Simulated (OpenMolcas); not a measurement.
# Run report: O3, geometry relaxation (part 1 of 3)

The run: geometry relaxation of O3. Method and program: CASSCF/ANO-L-VDZP (OpenMolcas 26.06).

The geometry comes from this level: PBE0-D4/def2-TZVP.

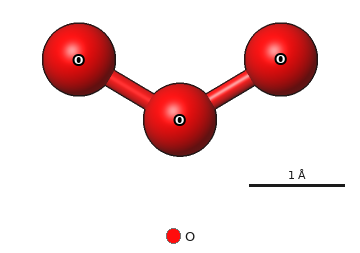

Fig. 1: The input geometry (ball-and-stick view, seen on its broad side). Bond lengths as drawn: O–O 1.24 Å.

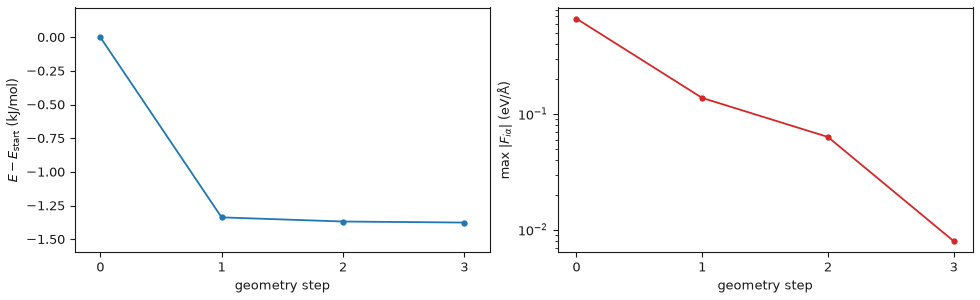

Fig. 2: Progress of the relaxation, step by step (steps are counted from 0).

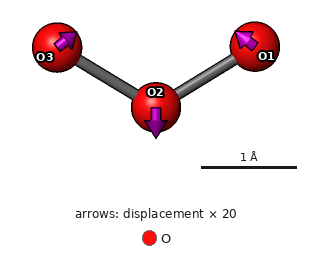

Fig. 3: The starting structure with the displacements as pink arrows, magnified 20 times (ball-and-stick view, seen at a tilt). The two geometries are laid on each other by the best rigid fit. Over 3 geometry steps the energy falls by 1.38 kJ/mol. Largest force component: 0.67 eV/Å at the start, 0.008 eV/Å at the end. The largest move after the best rigid fit is that of O2, 0.017 Å. Among the angles that change: O1–O2–O3 118.4° → 115.8°. (Atoms are counted from 1 in the order of the input.)

The input that produced these results follows, with the program's output.

## Input
```
&GATEWAY
COORD
coord.xyz
BASIS
ANO-L-VDZP
GROUP
NoSym
RICD
>>> COPY $CurrDir/step2.RasOrb $Project.RasOrb
>>> EXPORT MOLCAS_MAXITER=40
>>> Do While
&SEWARD
&RASSCF
FILEORB
$Project.RasOrb
SPIN
1
NACTEL
4 0 0
INACTIVE
10
RAS2
3
ORBLISTING
Nothing
&SLAPAF
>>> EndDo
```

## File coord.xyz
```
3

O      0.848700    -0.535900     0.409500
O     -0.228900    -0.317600    -0.159400
O     -0.619800     0.853500    -0.250100
```

Launched with:
```bash
export MOLCAS_MEM=1860
pymolcas step6.input > step6.log
```

## The program's output
```
--- Start Module: gateway ---

                                              &GATEWAY

                       available to each process: 1.9 GB of memory, 1 thread

++    Symmetry information:
      ---------------------

                    Character Table for C1

                             E
                    a        1  x, y, xy, Rz, z, xz, Ry, yz, Rx, I
--

++    Basis set information:
      ----------------------

      Basis set label: O.ANO-L...3S2P1D.

      Electronic valence basis set:
      ------------------
      Associated Effective Charge   8.000000 au
      Associated Actual Charge      8.000000 au
      Nuclear Model: Point charge

      Shell  nPrim  nBasis  Cartesian Spherical Contaminant
         s      14       3        X
         p       9       2        X
         d       4       1                 X
--

++    Molecular structure info:
      -------------------------

                    ************************************************
                    **** Cartesian Coordinates / bohr, angstrom ****
                    ************************************************

     Center  Label                x              y              z                     x              y              z
        1      O1               1.603811      -1.012704       0.773843              0.848700      -0.535900       0.409500
        2      O2              -0.432558      -0.600177      -0.301222             -0.228900      -0.317600      -0.159400
        3      O3              -1.171252       1.612881      -0.472621             -0.619800       0.853500      -0.250100

                    ***************************************
                    *    InterNuclear Distances / bohr    *
                    ***************************************

               1 O1            2 O2            3 O3
    1 O1       0.000000
    2 O2       2.339389        0.000000
    3 O3       4.018500        2.339374        0.000000

                    *******************************************
                    *    InterNuclear Distances / angstrom    *
                    *******************************************

               1 O1            2 O2            3 O3
    1 O1       0.000000
    2 O2       1.237951        0.000000
    3 O3       2.126499        1.237944        0.000000

                    **************************************
                    *    Valence Bond Angles / degree    *
                    **************************************
                          Atom centers                 Phi
                      1 O1       2 O2       3 O3       118.38
--

            Nuclear Potential Energy             70.64164831 au

--- Stop Module: gateway /rc=_RC_ALL_IS_WELL_ ---

>>> COPY step2.RasOrb step6.RasOrb

>>> EXPORT MOLCAS_MAXITER = 40

--- Start Module: seward ---

                                              &SEWARD

                       available to each process: 1.9 GB of memory, 1 thread

               SEWARD will generate:
                  Multipole Moment integrals up to order  2
                  Kinetic Energy integrals
                  Nuclear Attraction integrals (point charge)
                  One-Electron Hamiltonian integrals
                  Velocity integrals
                  Orbital angular momentum around ( -0.0000  -0.0000   0.0000 )
                  Velocity quadrupole around ( -0.0000  -0.0000   0.0000 )
                  RI decomposed two-electron repulsion integrals stored Cholesky style
                   - acCD auxiliary basis
                   - CD Threshold:   1.00E-04

                   Integrals are discarded if absolute value <: 1.00E-14
                   Integral cutoff threshold is set to       <: 1.00E-16

            Nuclear Potential Energy             70.64164831 au

      Basis set specifications :
      Symmetry species         a
      Basis functions           42

--- Stop Module: seward /rc=_RC_ALL_IS_WELL_ ---

--- Start Module: rasscf ---

                                              &RASSCF

                       available to each process: 1.9 GB of memory, 1 thread

      Header of the ONEINT file:
      --------------------------

      OrdInt status: non-squared

      Cartesian coordinates in angstrom:
      -----------------------------------------------------
      No.  Label        X            Y            Z
      -----------------------------------------------------
       1   O1         0.84870000  -0.53590000   0.40950000
       2   O2        -0.22890000  -0.31760000  -0.15940000
       3   O3        -0.61980000   0.85350000  -0.25010000
      -----------------------------------------------------
      Nuclear repulsion energy =   70.64164831

++    Wave function specifications:
      -----------------------------

      Number of closed shell electrons          20
      Number of electrons in active shells       4
      Max number of holes in RAS1 space          0
      Max nr of electrons in RAS3 space          0
      Number of inactive orbitals               10
      Number of active orbitals                  3
      Number of secondary orbitals              29
      Spin quantum number                      0.0
      State symmetry                             1
--

++    Orbital specifications:
      -----------------------

      Symmetry species                           1
                                                 a
      Frozen orbitals                            0
      Inactive orbitals                         10
      Active orbitals                            3
      RAS1 orbitals                              0
      RAS2 orbitals                              3
      RAS3 orbitals                              0
      Secondary orbitals                        29
      Deleted orbitals                           0
      Number of basis functions                 42
--

++    CI expansion specifications:
      ----------------------------

      Number of CSFs                             6
      Number of spin combinations                6
      Number of determinants                     9
      Number of root(s) required                 1
      Root chosen for geometry opt.              1
      CI root used                               1

      highest root included in the CI            1
      max. size of the explicit Hamiltonian      6
--

++    Optimization specifications:
      ----------------------------

      RASSCF algorithm: LK RI/DF
      Maximum number of macro iterations       200
      Maximum number of SX iterations          100
      Threshold for RASSCF energy            1.000E-08
      Threshold for max MO rotation          1.000E-01
      Threshold for max BLB element          1.000E-04
      Level shift parameter                  5.000E-01
      Make Quasi-Newton update
--

      The MO-coefficients are taken from the file:
      step6.RasOrb
      Title: RASSCF average (pseudo-natural) orbitals

      Total molecular charge    0.00

      ************************************************************************************************************************
      *                                            Wave function control section                                             *
      ************************************************************************************************************************

                                         RASSCF iterations: Energy and convergence statistics
                                         ----------------------------------------------------

          iter iter root      energy       change     param      element    value   shift minimum  type update hh:mm:ss
 Nr of preliminary CI iterations:   1
        1   1    3    1  -224.42848983    0.00E+00  -1.74E-04    8  21 1 -3.26E-04*  0.14   0.00    SX    NO    0:00:00
        2   1    3    1  -224.42849014   -3.17E-07* -4.74E-05    8  19 1 -1.46E-04*  0.14   0.00    SX    NO    0:00:00
        3   1    3    1  -224.42849016   -1.34E-08* -3.48E-05    8  19 1  1.07E-04*  0.14   0.00    SX    NO    0:00:00
        4   1    3    1  -224.42849017   -1.11E-08* -2.95E-05    8  19 1 -9.09E-05   0.14   0.00    SX    NO    0:00:00
        5   1    3    1  -224.42849017    1.01E-09   9.60E-06    8  19 1  8.26E-05   0.14   0.46    QN   YES    0:00:00
      Convergence after  5 iterations
        6   1    3    1  -224.42849017   -3.33E-09   9.60E-06   11  16 1  6.87E-06   0.14   0.46    QN   YES    0:00:00

      ************************************************************************************************************************
                                                      Wave function printout:
                       occupation of active orbitals, and spin coupling of open shells (u,d: Spin up or down)
      ************************************************************************************************************************

      Note: transformation to natural orbitals
      has been made, which may change the order of the CSFs.

      printout of CI-coefficients larger than  0.05 for root  1
      energy=    -224.428490
      conf/sym  111     Coeff  Weight
             1  220  -0.91342 0.83434
             3  202   0.40183 0.16147
             6  022   0.06476 0.00419

      Natural orbitals and occupation numbers for root  1
      sym 1:   1.991612   1.677059   0.331329

      ************************************************************************************************************************
      *                                                    Final results                                                     *
      ************************************************************************************************************************

++    Final optimization conditions:
      ------------------------------

      Average CI energy                            -224.42849017
      RASSCF energy for state  1                   -224.42849017
      Super-CI energy                                -0.00000001
      RASSCF energy change                           -0.00000000
      Max change in MO coefficients               9.279E-06
      Max non-diagonal density matrix element     9.599E-06
      Maximum BLB matrix element                  6.874E-06
      (orbital pair  11,  16 in symmetry   1)
      Norm of electronic gradient            4.810E-05
--

      Final state energy(ies):
      ------------------------

::    RASSCF root number  1 Total energy:   -224.42849017
      Von Neumann Entropy (Root   1) =  0.64876

      Mulliken population analysis for root number:  1
      -----------------------------------------------

++    Molecular charges:
      ------------------

      Mulliken charges per centre
      ---------------------------

                O1      O2      O3
      Total    8.0892  7.8216  8.0892

      N-E     -0.0892  0.1784 -0.0892

      Total electronic charge=   24.000000

      Total            charge=   -0.000000
--

      Expectation values of various properties for root number:  1
      -----------------------------------------------------------

++    Molecular properties:
      ---------------------

      Charge (e):
                      =   -0.0000
      Dipole Moment (debye):
      Origin of the operator (angstrom)=   -0.0000   -0.0000    0.0000
                   X= -1.7351E-01               Y= -2.4075E-01               Z= -1.2083E-01           Total=  3.2042E-01
      Quadrupole Moment (debye*angstrom):
      Origin of the operator (angstrom)=   -0.0000   -0.0000    0.0000
                  XX= -1.6404E+01              XY=  3.5519E-01              XZ= -8.6700E-01              YY= -1.6762E+01
                  YZ= -1.7241E-02              ZZ= -1.5236E+01
      In traceless form (debye*angstrom)
                  XX= -4.0508E-01              XY=  5.3279E-01              XZ= -1.3005E+00              YY= -9.4249E-01
                  YZ= -2.5861E-02              ZZ=  1.3476E+00
--

      LoProp population analysis for root number:  1
      -----------------------------------------------

++    LoProp analysis:
      ----------------

++    Static properties:
      ------------------
```

Timing: the OpenMolcas run behind this (3 atoms in its input) took 9.3 s on one thread of Intel Xeon 6975P-C (Granite Rapids). The host was shared with other jobs.
